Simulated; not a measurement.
ClGe$_{3}$H$_{7}$O···GeH$_{4}$

Input

```
crystal:
  periodic: [false, false, false]
  atoms:
    - {symbol: Ge, position_ang: [-0.928673, 0.326502, 0.342347]}
    - {symbol: Ge, position_ang: [3.174025, -0.922012, 0.260272]}
    - {symbol: Ge, position_ang: [-0.001640, 1.292267, -1.684812]}
    - {symbol: Ge, position_ang: [-3.330592, -0.032796, 0.534760]}
    - {symbol: O, position_ang: [-0.042863, -1.198913, 0.610673]}
    - {symbol: H, position_ang: [2.655985, 0.338148, 0.963535]}
    - {symbol: Cl, position_ang: [-0.423080, 1.642617, 2.006761]}
    - {symbol: H, position_ang: [2.515714, -1.063169, -1.118462]}
    - {symbol: H, position_ang: [2.884763, -2.163481, 1.111971]}
    - {symbol: H, position_ang: [4.695924, -0.794726, 0.067430]}
    - {symbol: H, position_ang: [0.037571, 0.223306, -2.784910]}
    - {symbol: H, position_ang: [1.403497, 1.831934, -1.401528]}
    - {symbol: H, position_ang: [-0.927691, 2.439303, -2.116780]}
    - {symbol: H, position_ang: [-3.612658, -0.761399, 1.857410]}
    - {symbol: H, position_ang: [-3.823845, -0.891245, -0.640267]}
    - {symbol: H, position_ang: [-4.049407, 1.322606, 0.521982]}
    - {symbol: H, position_ang: [-0.227028, -1.588844, 1.469818]}
basis:
  gaussian: {orbitals: def2-TZVPP}
hamiltonian: {xc: pbe0, dispersion: d4}
output: {orbitals: {seedname: orbitals}}
```

Launched as:

```sh
dft run in.yaml --threads 4 --pin off --events-out ev --progress --plain --max-ram 66560MiB --backend cuda --devices 0, --max-vram 37GiB
```

The product side of a reaction path; geometry: PBE0-D4/def2-TZVP.

Theory: RKS PBE0-D4/def2-TZVPP.

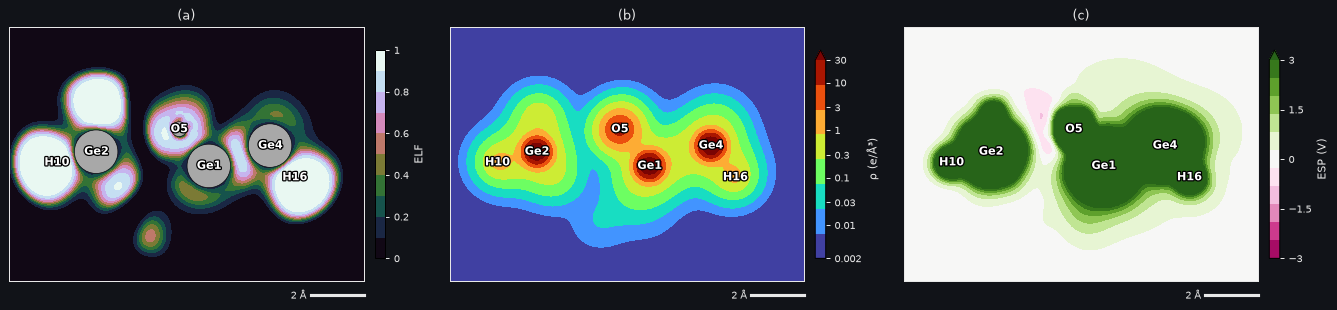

Figure 1. (a) ELF; (b) total electron density; (c) electrostatic potential on the plane of atoms Ge4, Ge1 and O5. Grey discs cover the atomic cores in the ELF map.

Describe what can be read from this map.

Answer. The plane passes through Ge, O and H nuclei.
Ge2···O5 (3.25 Å): the density falls to about 0.05 e/Å³ on the way; the ELF dips to about 0 between them.
Ge–O (1.78 Å): ρ at the midpoint is about 0.98 e/Å³; the ELF peaks at about 0.85 in the valence shell of O, 0.6 Å from its nucleus, and is about 0.35 at the midpoint.
Ge–Ge (2.44 Å): ρ is about 0.59 e/Å³ halfway; the ELF peaks at about 0.90 between the atoms, as expected for a shared electron pair.
Ge–H (1.54 Å): the density is about 1.1 e/Å³ at the midpoint; the ELF climbs to about 1 towards the hydrogen.
Outside the dense part of the complex the potential is most negative (−0.9 V) near O5.

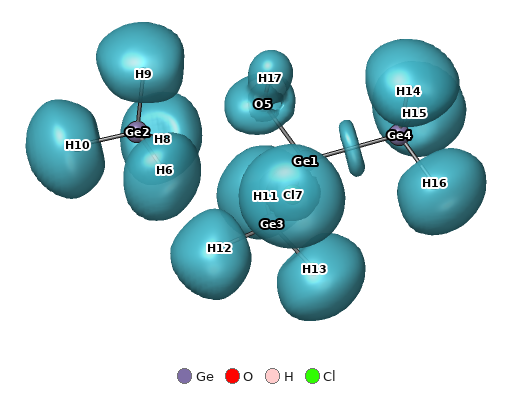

Figure 2. Isosurface of the electron localisation function at 0.75 (cyan), seen at a tilt. Core shells and regions of very low density are left out.

Describe the localisation domains.

Answer. At this value the surface marks out two regions between bonded Ge–Ge atoms (shared pairs), ten regions around hydrogen nuclei, one region wrapped around Cl (its valence shell) and one joined region spread over several atoms (H, O), in which their bonds and any lone pairs are merged.

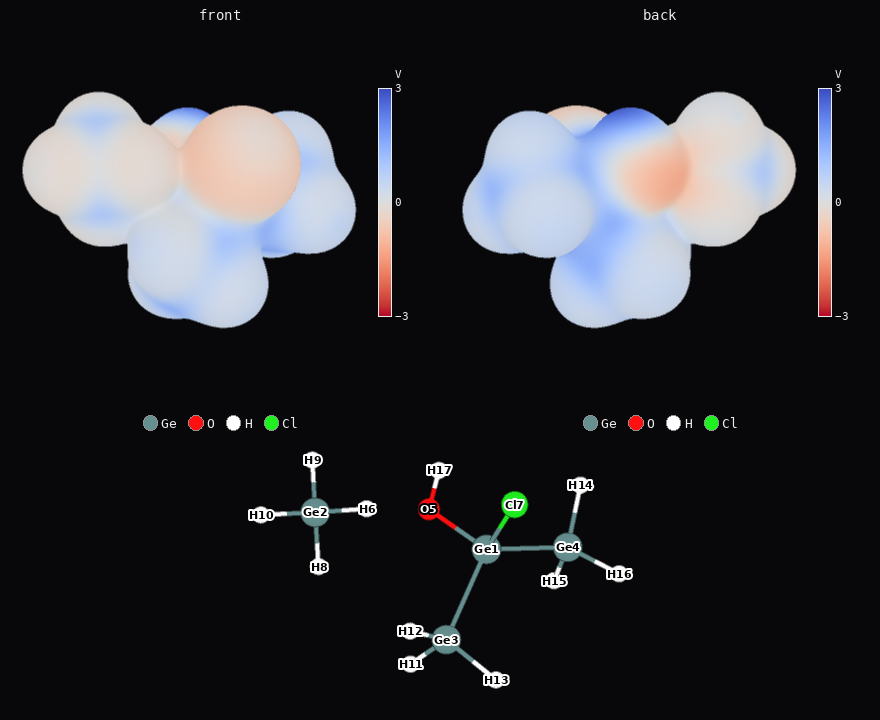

Figure 3. The molecular electrostatic potential painted on the density surface at 0.002 e/bohr³, seen from the front and from behind; the colour scale runs from red (negative) to blue (positive). The bare structure is drawn below in the same view.

Describe the electrostatic potential map.

Answer. The most negative region (about −1.1 V) lies over the gap between the two molecules, near Ge2 and O5, the most positive (about +2.4 V) over H17. O5 is a likely acceptor of a hydrogen bond.

Time and hardware: the PBE0-D4/def2-TZVPP run behind this (17 atoms in its input) needed 8.5 s of wall time on one NVIDIA H100 GPU, with 4 threads of AMD EPYC 7R13. The host and GPU were shared, and the program was a development build.
